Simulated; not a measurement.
# Density of states of ionic liquid BMIM+ Br- with water at 350 K

Ionic liquid BMIM+ Br- with water at 350 K. The cell, 148 atoms, is a snapshot of molecular dynamics with a classical force field. Calculated with the PBE functional (a plane-wave cutoff of 420 eV and the Γ point alone). The curves show what each element contributes.

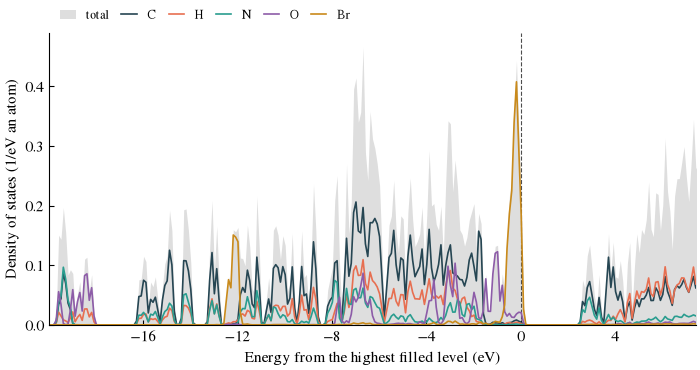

The gap between the highest filled and the lowest empty level is 2.6 eV. Only the Γ point was run; other k-points may narrow this a little. The uppermost 1.5 eV of filled states are mostly Br p (about 70 %), then O p (25 %). In the first eV above the gap, C p has the largest share (about 55 %). The coloured curves come from projections on atomic orbitals, which miss part of the empty states. PBE as a rule gives too small a gap. This cell is one sample of the disorder; single levels at the edges of the gap, and with them its width, differ from sample to sample.

Cost of the run (SCF and DOS, PBE+D3(BJ), H87C40Br5N10O6, 148 atoms, k-mesh 1×1×1, cutoff 420 eV): 9.2 s of wall time on 8 threads of Intel Xeon Platinum 8488C (Sapphire Rapids), shared host.
